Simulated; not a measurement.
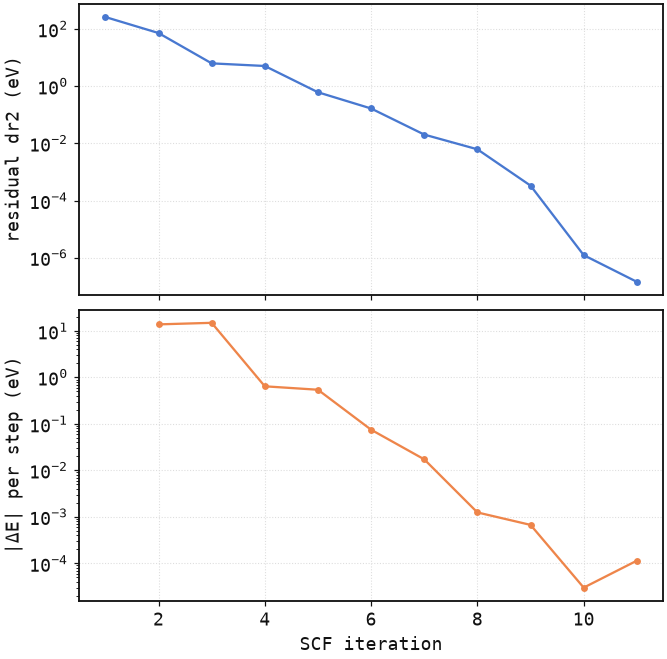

The plot shows the SCF iterations of a calculation: density residual dr2, step-to-step change of the Harris–Foulkes energy.

The run: Er$_{3}$O (Pm-3m, 8 atoms in the cell), by DFT PBE, scalar-relativistic, plane waves, PAW; 4f electrons in the core of a trivalent norm-conserving potential; cutoff 770 eV, 6×6×4 k-mesh, Gaussian smearing of 0.2 eV, no spin polarisation.

### Did the calculation converge?

It was still iterating, at step 11, when the time limit ended it. The residual is still falling at the last step (down to 1.4 × 10⁻⁷). From the first spectrum the program read the system as a metal and chose the Kerker preconditioner.

Time and hardware: the PBE single point behind this was stopped at its time limit after 52 s of wall time on one thread of Arm Neoverse V1. Shared host; development build.
